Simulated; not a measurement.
## One crystal, many levels of theory: BiTeBr (2H monolayer (Janus))

What gap does each level of theory give for BiTeBr (2H monolayer (Janus)), and in what time?

Calculated with an electronic-structure code; density functionals, hybrids and G0W0, plane waves, PAW.

## (1) The structure

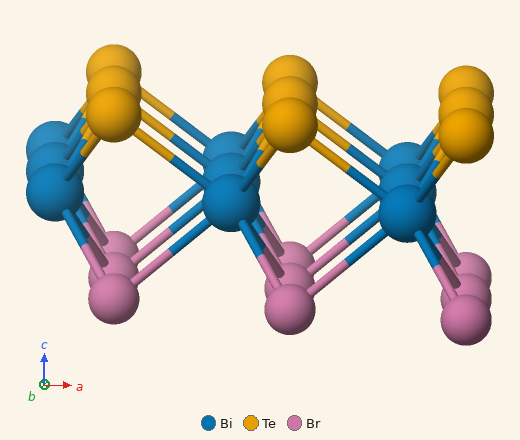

Start, viewed nearly edge on; bismuth blue, tellurium orange, bromine pink. 3×3×1 cells are drawn.

The cell holds 3 atoms: 1 Bi, 1 Te and 1 Br. Its edges and angles: a = 4.228 Å, b = 4.228 Å, c = 30.900 Å, α = 90.0°, β = 90.0°, γ = 120.0°. Vacuum lies along c.

The structure was relaxed with PBE. In the band run's own cell and settings the largest force is 0.13 eV/Å. The runs that relaxed it are not among those shown. Spin-orbit coupling is left out unless a step names it. The default PAW set here is soft_2. Its files were made with PBE. The Coulomb interaction is cut off across the vacuum.

## (2) PBE on the 6×6×1 mesh

Levels along a band path and on the mesh show where this functional puts the band edges.

This step: DFT, PBE, plane waves, PAW.

File input.yaml:

```yaml
crystal:
  lattice:
    - [4.2283714997, 0.0, 0.0]
    - [-2.1141857498, 3.6618771354, 0.0]
    - [0.0, 0.0, 30.9]
  atoms:
    - { symbol: Bi, position: [0.3333333333, 0.6666666667, 0.5025204869] }
    - { symbol: Te, position: [0.6666666667, 0.3333333333, 0.5623106309] }
    - { symbol: Br, position: [0.6666666667, 0.3333333333, 0.4376893691] }
  periodic: [true, true, false]
kpoints:
  mp_grid: { grid: [6, 6, 1] }
  band_path:
    path:
      - [0, 0, 0]
      - [0.5, 0, 0]
      - [0.3333333333333, 0.3333333333333, 0]
      - [0, 0, 0]
    npoints: 10
hamiltonian:
  xc: pbe
scf:
  occupations: { method: fermi_dirac, width: 0.02 }
  n_extra_bands: 5
output:
  eigenvalues: true
  forces: true
  stress: true
  write_density: true
  write_potential: true
  elf: true
  volumetric_format: npy
```

The run is started by

```sh
$ dft run input.yaml --threads 8 --pin off --max-ram 13824MiB --backend cpu --events-out ev --progress --plain --runs-dir out
```

Numbers of over 12 decimals in the logs are rounded to 6 here.

What it wrote:

```text
scf.n_extra_bands = 5 over 19 filled bands (N_el = 38.0): the run solves 24 bands
Engine: dft, aarch64-unknown-linux-gnu
Pseudopotentials: kind: paw
Pseudopotential: Bi, paw, valence charge 15, recommended cutoff 420 eV (normal), Bi.paw
Pseudopotential: Te, paw, valence charge 16, recommended cutoff 420 eV (normal), Te.paw
Pseudopotential: Br, paw, valence charge 7, recommended cutoff 420 eV (normal), Br.paw
Functional definition: PBE
  parameter kappa = 0.804
  parameter beta = 0.066725
  exchange = pbe_x(kappa = kappa, mu = beta*pi^2/3)
  correlation = pbe_c(beta = beta)
Crystal: 3 atoms, lattice volume = 478.449 Å³
Basis set: ecut = 420 eV, 9301 PW (Γ), exchange–correlation on 60×60×432 points (8 copies of the dense FFT grid, shifted against one another)
Bands: 24, of which v1, the nominal top of the filled ones, is band 19 counted from 1 (18 counted from 0)
Symmetry: 6 space group operations
Space group: P3m1 (ITA 156), of the structure as read, at distance tolerance 7.8e-5 Å
k-points: 7 of 36 (time reversal used)
Non-local potential: Bi, projectors of the file, l = 0: 2, l = 1: 2, l = 2: 2, l = 3: 2
Non-local potential: Te, projectors of the file, l = 0: 2, l = 1: 2, l = 2: 2, l = 3: 2
Non-local potential: Br, projectors of the file, l = 0: 2, l = 1: 2, l = 2: 2
PAW form: soft (Blöchl's): semilocal exchange-correlation on the pseudo side does not see the compensation charge
PAW one-centre angular grid: Bi, 590 points (default); XC on 64 Gauss nodes
PAW one-centre angular grid: Te, 590 points (default); XC on 64 Gauss nodes
PAW one-centre angular grid: Br, 110 points (default); XC on 64 Gauss nodes
Initial density: superposition of atomic densities (neutral atoms: chi_scale 0, normalization atom), corrected by the library's trained network
Initial wavefunctions: pseudopotential atomic-orbital guess
Functional: x = pbe(κ = 0.804, μ = 0.219515), c = pbe(β = 0.066725)
SCF iter   1: F=—  HF=-22160.835605 eV  |F-HF|=—  |Δ(HF+E_count)|=         —  Δρ=1.27e-3  dr2=1.03e-1  ethr=1.77e-3  ⟨swp⟩=17.1  Hψ=1415  notcnv=0
preconditioner: auto → Resta (q_TF=auto, 1.789 Å⁻¹)  ε∞=1.6  [insulator: Δε(μ)=1.874 eV  Ē_g=9.007 eV  σ=0.020 eV  W_gap=1.00  n_scr=46 (ndim 8)  ℏωp=7.2 eV  f_vac=0.751  D(μ)=0.00/eV (n_scr^D=0)  ε∞_Penn≈1.6  vacuum switching on, ρ_ref=5.9e-3 e/Å³]
SCF iter   2: F=—  HF=-22160.899552 eV  |F-HF|=—  |Δ(HF+E_count)|=   6.39e-2  Δρ=3.56e-3  dr2=8.81e-1  ethr=2.72e-4  ⟨swp⟩=5.3  Hψ=441  notcnv=0  defer=7  recentre
SCF iter   3: F=—  HF=-22160.829213 eV  |F-HF|=—  |Δ(HF+E_count)|=   7.03e-2  Δρ=5.50e-4  dr2=4.85e-3  ethr=2.72e-4  ⟨swp⟩=4.3  Hψ=254  notcnv=0  defer=7
SCF iter   4: F=—  HF=-22160.831160 eV  |F-HF|=—  |Δ(HF+E_count)|=   1.95e-3  Δρ=3.09e-4  dr2=1.77e-3  ethr=1.28e-5  ⟨swp⟩=5.6  Hψ=479  notcnv=0  defer=7
SCF iter   5: F=—  HF=-22160.831157 eV  |F-HF|=—  |Δ(HF+E_count)|=   2.96e-6  Δρ=1.41e-4  dr2=1.17e-4  ethr=4.66e-6  ⟨swp⟩=3.0  Hψ=224  notcnv=0  defer=7
SCF iter   6: F=—  HF=-22160.831232 eV  |F-HF|=—  |Δ(HF+E_count)|=   7.48e-5  Δρ=2.61e-5  dr2=7.60e-6  ethr=3.09e-7  ⟨swp⟩=3.0  Hψ=389  notcnv=0  defer=7
SCF iter   7: F=—  HF=-22160.831161 eV  |F-HF|=—  |Δ(HF+E_count)|=   7.12e-5  Δρ=1.05e-5  dr2=1.26e-6  ethr=2.00e-8  ⟨swp⟩=3.0  Hψ=342  notcnv=0  defer=7
SCF iter   8: F=-22160.831161 eV  HF=-22160.831161 eV  |F-HF|=5.57e-9  |Δ(HF+E_count)|=   7.25e-9  Δρ=2.81e-6  dr2=8.14e-8  ethr=2.63e-10  ⟨swp⟩=25.4  Hψ=2074  notcnv=0
SCF 1 converged in 8 iterations: F = -22160.831161 eV  dr2 = 8.14e-8
[...]
NSCF: frozen V_eff on 31 k-points
WARN: The output density's exchange-correlation potential varies sharply where the density is thin. Do not read a vacuum level from v_tot or v_xc, or from such a field of the output density. On a cell that repeats whose density bears no net charge and no dipole along the vacuum's axis use v_es (v_loc + v_h of the components); under efield.dipole_correction with no amplitude use v_es + v_field, which holds any externa [...]
SCF converged after 8 iterations
Free energy (F): -22160.831161 eV
Harris-Foulkes:  -22160.831161 eV  (|F-HF|=5.57e-9)
Internal energy: -22160.831161 eV  (E = F + TS)
E sigma→0 (E₀):  -22160.831161 eV
Fermi energy:    -5.318523 eV
--- Per-component energies (eV) ---
  E_band       = -905.969867
  E_kinetic    = 613.022423
  E_local      = -53806.905822  (includes V_loc(G=0)·N_el)
  E_nonlocal   = 321.407926
  E_hartree    = 26497.194890
  E_xc         = -539.231927
  E_vxc        = -350.509621  (∫ρ·V_xc dr)
  E_paw        = -17571.658430  (= ΣΔE_a)
  E_vpaw       = -677.390937  (= ΣTr[D̂ρ^β])
  E_aug_tail   = -0.000631  (compensation charges beyond the density's cutoff)
  E_ewald      = 22325.340409
  E_smearing   = -0.000000  (= −TS)
  E_closure    = 0.000000  (closes the sum)
  Σ components = -22160.831161   (vs F -22160.831161, Δ=0.00e0)
--- Forces (eV/Å), atoms counted from 1 ---
  atom   1  Bi     0.00000000     0.00000000    -0.00613208
  atom   2  Te    -0.00000000    -0.00000000     0.00436199
  atom   3  Br    -0.00000000    -0.00000000     0.00173313
  max |Σ_I F_I| component: 3.70e-5 eV/Å
--- 2D stress c σ (N/m, compression-positive) ---
        0.007510      -0.000000       0.000000
       -0.000000       0.007510       0.000000
        0.000000       0.000000       0.000000
  P = ½ c Tr σ = 0.0075 N/m
--- Band table (eV; the first three rows and the last of 7) ---
  k-point 0: bands = [... 15 lower, -7.3929, -6.9202, -6.2479, -6.2479, -4.0036, -3.7694, -3.7694, -1.1000, ... 1 higher]
  k-point 1: bands = [... 15 lower, -7.6350, -7.0849, -6.5112, -6.4435, -4.1673, -3.4178, -3.1017, -0.8055, ... 1 higher]
  k-point 2: bands = [... 15 lower, -8.0804, -7.2167, -6.8371, -6.8095, -4.2413, -3.0929, -3.0381, -0.3314, ... 1 higher]
  k-point 6: bands = [... 15 lower, -9.0841, -7.9281, -6.8786, -6.7133, -4.3891, -2.4791, -2.4637, 1.0645, ... 1 higher]
```

Run time: 3.3 s. Hardware: 8 threads of Arm Neoverse V2, shared host; peak memory 0.99 GiB.

In the SCF lines HF is the Harris–Foulkes energy and dr2 the Hartree energy of the density residual, in eV; the loop may stop once dr2 is under the threshold and the program's other checks hold. Hψ counts applications of the Hamiltonian.

This step gave:

| Quantity | Value |
| --- | --- |
| filled bands | 19 |
| gap | 1.859 eV |
| valence top at | Γ |
| conduction bottom at | K |
| least direct gap | 2.244 eV |
| cell height | 30.90 Å |
| thickness between outer atoms | 3.851 Å |
| ionisation potential (top face) | 5.646 eV |
| electron affinity (top face) | 3.787 eV |

Over mesh and path the gap is 1.859 eV, from k = Γ to k = (0.333, 0.333, 0.000). The least direct gap found is 2.244 eV, at k = Γ. The program's warnings for this run: xc potential rough in thin density.

## (3) PBE+SOC on the 6×6×1 mesh

This run has two-component orbitals with spin-orbit coupling.

This step: DFT, PBE with spin-orbit coupling, plane waves, PAW.

Edit input.yaml of step 2 so:

```diff
@@ -22,4 +22,7 @@
 scf:
-  occupations: { method: fermi_dirac, width: 0.02 }
-  n_extra_bands: 5
+  occupations: { method: fixed }
+  n_extra_bands: 10
+magnetization:
+  noncollinear: true
+  spin_orbit: true
 output:
@@ -28,5 +31 @@
   stress: true
-  write_density: true
-  write_potential: true
-  elf: true
-  volumetric_format: npy
```

What it wrote:

```text
[...]
non-collinear run that drives no moment, with spin-orbit: no starting moment large enough to seed its density (crystal.atoms[].spin), no starting occupations that ask for one, no magnetisation constraint and no magnetic field, so the semilocal B_xc is pinned to zero
Crystal: 3 atoms, lattice volume = 478.449 Å³
Basis set: ecut = 420 eV, 9301 PW (Γ), exchange–correlation on 60×60×432 points (8 copies of the dense FFT grid, shifted against one another)
Bands: 48, of which v1, the nominal top of the filled ones, is band 38 counted from 1 (37 counted from 0)
Symmetry: 6 space group operations + 6 with time reversal
[...]
k-points: 7 of 36 (time reversal used)
Projection manifold: j_resolved (fully-relativistic pseudo-atomic orbitals)
[...]
--- Forces (eV/Å), atoms counted from 1 ---
  atom   1  Bi     0.00000000     0.00000000    -0.09683042
  atom   2  Te    -0.00000000     0.00000000     0.12880186
  atom   3  Br    -0.00000000     0.00000000    -0.03193139
  max |Σ_I F_I| component: 4.00e-5 eV/Å
--- 2D stress c σ (N/m, compression-positive) ---
        0.255765       0.000000       0.000000
       -0.000000       0.255765       0.000000
        0.000000       0.000000       0.000000
  P = ½ c Tr σ = 0.2558 N/m
--- Band table (eV; the first three rows and the last of 7) ---
  k-point 0: bands = [... 34 lower, -6.3649, -6.3649, -5.9071, -5.9071, -5.0942, -5.0942, -3.3834, -3.3834, ... 6 higher]
  k-point 1: bands = [... 34 lower, -6.7014, -6.5847, -6.2653, -6.2541, -4.7529, -4.5569, -3.4071, -3.1703, ... 6 higher]
  k-point 2: bands = [... 34 lower, -6.9704, -6.8737, -6.6805, -6.6068, -4.6389, -4.2622, -3.5218, -3.1740, ... 6 higher]
  k-point 6: bands = [... 34 lower, -7.1884, -6.6846, -6.6637, -6.6087, -4.7251, -4.1489, -3.4558, -2.2801, ... 6 higher]
  ° read free of the cell's end (the report's vacuum.weakly_bound_levels)
[key lines of the parts left out:]
SCF converged after 10 iterations
Magnetization: |M| = 0.0000 μB,  M = (+0.0000, +0.0000, +0.0000) μB
Free energy (F): -22205.591886 eV
Fermi energy:    -5.907082 eV
```

Elapsed: 20 s, on 8 threads; peak memory 2.6 GiB; 2.5 min of CPU time.

Numbers from this step:

* filled bands: 38
* gap: 0.8129 eV
* valence top at: Γ
* conduction bottom at: Γ
* least direct gap: 0.8129 eV
* cell height: 30.90 Å
* thickness between outer atoms: 3.851 Å
* ionisation potential (top face): 5.240 eV
* electron affinity (top face): 4.427 eV

Over mesh and path the gap is 0.813 eV, direct, at k = Γ. PBE+SOC against PBE: 0.813 − 1.859 = −1.046 eV. Mesh, set of files and cutoff are the same, but the conduction bottom lies at another k point, so this need not be the shift of one pair of states.

## (4) HSE06 on the 3×3×1 mesh

HSE06 mixes in a quarter of exact exchange at short range.

This step: DFT, HSE06, plane waves, PAW.

File input.yaml:

```yaml
crystal:
  lattice:
    - [4.2283714997, 0.0, 0.0]
    - [-2.1141857498, 3.6618771354, 0.0]
    - [0.0, 0.0, 30.9]
  atoms:
    - { symbol: Bi, position: [0.3333333333, 0.6666666667, 0.5025204869] }
    - { symbol: Te, position: [0.6666666667, 0.3333333333, 0.5623106309] }
    - { symbol: Br, position: [0.6666666667, 0.3333333333, 0.4376893691] }
  periodic: [true, true, false]
kpoints:
  mp_grid: { grid: [3, 3, 1] }
  band_path:
    path: [[0.0, 0.0, 0.0], [0.5, 0.0, 0.0], [0.3333333333, 0.3333333333, 0.0]]
    npoints: 1
hamiltonian:
  xc: hse06
scf:
  occupations: { method: fixed }
  n_extra_bands: 5
  convergence: { dr2_threshold: 1.0e-10 }
output:
  eigenvalues: true
```

What it wrote:

```text
[...]
davidson cushion auto → on  (no smearing: the cushion is to keep the highest requested band from converging to the state above it; pin scf.eigensolver.cushion to override)
Crystal: 3 atoms, lattice volume = 478.449 Å³
Basis set: ecut = 420 eV, 9301 PW (Γ)
Bands: 24, of which v1, the nominal top of the filled ones, is band 19 counted from 1 (18 counted from 0)
Symmetry: 6 space group operations
[...]
k-points: 3 of 9 (time reversal used)
[...]
Internal energy: -22170.686802 eV  (E = F + TS)
E sigma→0 (E₀):  -22170.686802 eV
Fermi energy:    -6.770159 eV
[...]
--- Band table (eV) ---
  k-point 0: bands = [... 15 lower, -8.1874, -7.4017, -6.7702, -6.7702, -3.8119, -3.6535, -3.6535, -1.0195, ... 1 higher]
  k-point 1: bands = [... 15 lower, -8.8727, -7.8913, -7.4682, -7.3579, -4.1580, -2.9089, -2.8347, -0.1661, ... 1 higher]
  k-point 2: bands = [... 15 lower, -9.9366, -8.6977, -7.4459, -7.3542, -4.3167, -2.2464, -2.1847, 1.3591, ... 1 higher]
  the weakly bound empty levels are not read free of the cell's end (exact_exchange)
[key lines of the parts left out:]
Free energy (F): -22170.686802 eV
```

Run time: 20 s. Hardware: 8 threads; peak memory 1.4 GiB; 2 min of CPU time.

This step gave:

```
gap                             : 2.453 eV
valence top at                  : Γ
conduction bottom at            : K
least direct gap                : 2.958 eV
ionisation potential (top face) : 6.137 eV
electron affinity (top face)    : 3.684 eV
exact-exchange fraction         : 0.25
```

Over mesh and listed points the gap is 2.453 eV, from k = Γ to k = (0.333, 0.333, 0.000). The least direct gap found is 2.958 eV, at k = Γ. HSE06 against PBE: 2.453 − 1.859 = +0.594 eV. The runs also differ in mesh (6×6×1 and 3×3×1), so how much of this comes from the functional alone is not known.

## (5) PBE0 on the 3×3×1 mesh

PBE0 mixes in a quarter of exact exchange at all distances.

This step: DFT, PBE0, plane waves, PAW.

Edit input.yaml of step 4 so:

```diff
@@ -16,3 +16,3 @@
 hamiltonian:
-  xc: hse06
+  xc: pbe0
 scf:
@@ -20,4 +20,7 @@
   n_extra_bands: 5
-  convergence: { dr2_threshold: 1.0e-10 }
 output:
   eigenvalues: true
+  write_density: true
+  write_potential: true
+  elf: true
+  volumetric_format: npy
```

What it wrote:

```text
[...]
Crystal: 3 atoms, lattice volume = 478.449 Å³
Basis set: ecut = 420 eV, 9301 PW (Γ)
Bands: 24, of which v1, the nominal top of the filled ones, is band 19 counted from 1 (18 counted from 0)
Symmetry: 6 space group operations
[...]
k-points: 3 of 9 (time reversal used)
[...]
SCF iter   1: F=—  HF=-22160.771033 eV  |F-HF|=—  |Δ(HF+E_count)|=         —  Δρ=2.11e-3  dr2=2.35e-1  ethr=1.77e-3  ⟨swp⟩=19.0  Hψ=384  notcnv=0
[...]
Internal energy: -22166.633283 eV  (E = F + TS)
E sigma→0 (E₀):  -22166.633283 eV
Fermi energy:    -7.130806 eV
[...]
--- Band table (eV) ---
  k-point 0: bands = [... 15 lower, -8.5662, -7.7532, -7.1308, -7.1308, -3.4851, -3.3268, -3.3268, -0.8122, ... 1 higher]
  k-point 1: bands = [... 15 lower, -9.2646, -8.2612, -7.8352, -7.7163, -3.8370, -2.5671, -2.4953, 0.1159, ... 1 higher]
  k-point 2: bands = [... 15 lower, -10.3402, -9.0767, -7.7987, -7.7210, -3.9911, -1.9005, -1.8354, 1.7020, ... 1 higher]
  the weakly bound empty levels are not read free of the cell's end (exact_exchange)
[key lines of the parts left out:]
Free energy (F): -22166.633283 eV
```

It took 19 s on 8 threads; peak memory 1.3 GiB; 2 min of CPU time.

This step gave:

* gap: 3.140 eV
* valence top at: Γ
* conduction bottom at: K
* least direct gap: 3.646 eV
* ionisation potential (top face): 6.491 eV
* electron affinity (top face): 3.351 eV
* exact-exchange fraction: 0.25

Over mesh and listed points the gap is 3.140 eV, from k = Γ to k = (0.333, 0.333, 0.000). The least direct gap found is 3.646 eV, at k = Γ. PBE0 against HSE06: 3.140 − 2.453 = +0.687 eV, with the same mesh, files and cutoff, and both edges at the same k points. The program's warnings for this run: xc potential rough in thin density.

## (6) G0W0@PBE, 6×6×1 mesh, 636 empty bands, screening to 70 eV

G0W0 replaces the xc potential by a self-energy built once from the orbitals of the start. Levels are corrected in the window of bands that the input names, at points of the mesh.

This step: G0W0 on PBE, plane waves, PAW.

File input.yaml:

```yaml
crystal:
  lattice:
    - [4.2283714997, 0.0, 0.0]
    - [-2.1141857498, 3.6618771354, 0.0]
    - [0.0, 0.0, 30.9]
  atoms:
    - { symbol: Bi, position: [0.3333333333, 0.6666666667, 0.5025204869] }
    - { symbol: Te, position: [0.6666666667, 0.3333333333, 0.5623106309] }
    - { symbol: Br, position: [0.6666666667, 0.3333333333, 0.4376893691] }
  periodic: [true, true, false]
kpoints:
  mp_grid: { grid: [6, 6, 1] }
hamiltonian:
  xc: pbe
scf:
  occupations: { method: fixed }
  convergence: { dr2_threshold: 1.0e-10 }
gw:
  n_empty_bands: 636
  ecut_chi: 70.0
  qp_bands: [v2, c2]
  qp_kpoints: band_edges
  screening: { model: contour_deformation }
```

What it wrote:

```text
[...]
Crystal: 3 atoms, lattice volume = 478.449 Å³
Basis set: ecut = 420 eV, 9301 PW (Γ)
Bands: 23, of which v1, the nominal top of the filled ones, is band 19 counted from 1 (18 counted from 0)
Symmetry: 6 space group operations
[...]
k-points: 7 of 36 (time reversal used)
[...]
1    21     -3.4179   -10.1636    -3.1851   -13.8483  0.7257    -2.9090    -2.9184  root
[...]
6    18     -6.8786   -16.8791     1.7638   -14.5525  0.7014    -7.4548    -7.4414  root
     6    19     -6.7134   -17.3522     2.1010   -14.6422  0.6958    -7.3388    -7.3224  root
     6    20     -4.3892    -9.0938    -2.7350   -12.2113  0.7390    -4.0026    -4.0067  root
     6    21     -2.4792    -9.9891    -3.4127   -13.9203  0.7096    -1.9475    -1.9607  root
[key lines of the parts left out:]
SCF converged after 11 iterations
Free energy (F): -22160.831266 eV
Fermi energy:    -6.248026 eV
```

Elapsed: 4.7 min, on 8 threads; peak memory 11 GiB; 35 min of CPU time.

Numbers from this step:

| Property | Result |
| --- | --- |
| bands summed | 655 |
| plane waves in the screening matrix | 613 |
| G0W0 gap over the corrected points | 2.768 eV |
| k of the valence top | 0, 0, 0 |
| k of the conduction bottom | 0.3333, 0.3333, 0 |
| starting gap on the mesh | 1.859 eV |
| Z at the valence top | 0.7226 |
| Z at the conduction bottom | 0.7390 |
| least direct G0W0 gap over the corrected points | 3.200 eV |

Over all 7 irreducible mesh points the G0W0 gap is 2.768 eV, from k = Γ to k = (0.333, 0.333, 0.000). The PBE gap of this run on the mesh is 1.859 eV. The two states that bound the G0W0 gap lie that far apart at the start, so the correction of the gap is 2.768 − 1.859 = +0.909 eV.

[end of part 1 of 2]

[Paths, hosts, dates, memory and timing lines, banners, echoed tables and standing remarks are left out of the program output.]

[Logs are printed without paths, hosts, clocks, repeated set-up lines and the standing remarks that a program may print on its own settings, such as how far it seeks lower states.]

[Runs of the session that timed out or met a known fault of the program may be left out.]

[Cells called generated may have been cut or substituted from an entry of the Crystallography Open Database or the Materials Project.]

[Hosts, paths, dates, database ids (printed as entryN), source tags and the programs' standing remarks are cut or masked in the printed files.]
